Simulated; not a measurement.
# Bond angles in amorphous Ta₂O₅

Amorphous Ta₂O₅ at 6.98 g/cm³. 77 atoms were held at 3200 K for 0.7 ps with the machine-learned potential MACE-MP-0b2 and cooled to 300 K within 2.7 ps, which gives the atoms little time to settle. After that the atoms were relaxed with PBE in the fixed cell. The density is an input, not a result.

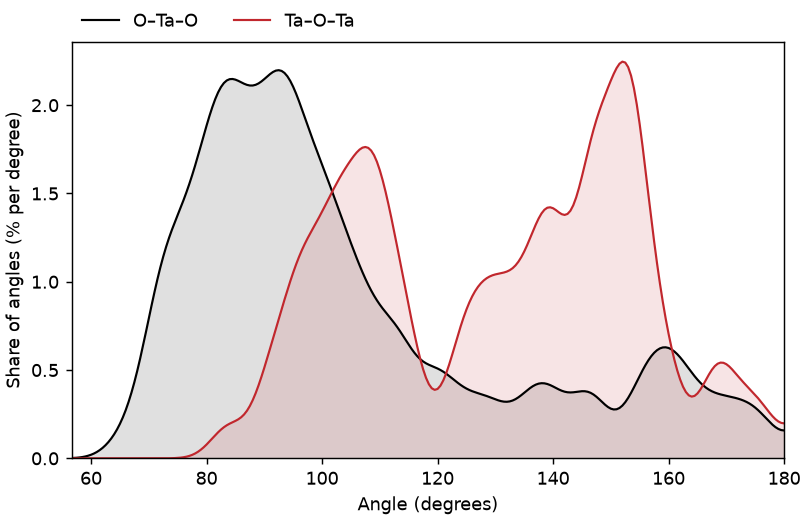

The O–Ta–O angles average 104.6° with a standard deviation of 28.1°; 11 of the 22 Ta atoms have five neighbours, 10 six and 1 seven, counted to 2.8 Å. The Ta–O–Ta angles average 130.1° with a standard deviation of 23.7°. The curves are smoothed by 3°.

Values given without a source come from calculations.

Measured cost: 74 s on 4 threads of AMD EPYC 9B14 (Zen 4), shared host (relaxation of atoms, PBE, Ta2O5, 77 atoms, k-mesh 1×1×1, cutoff 420 eV).
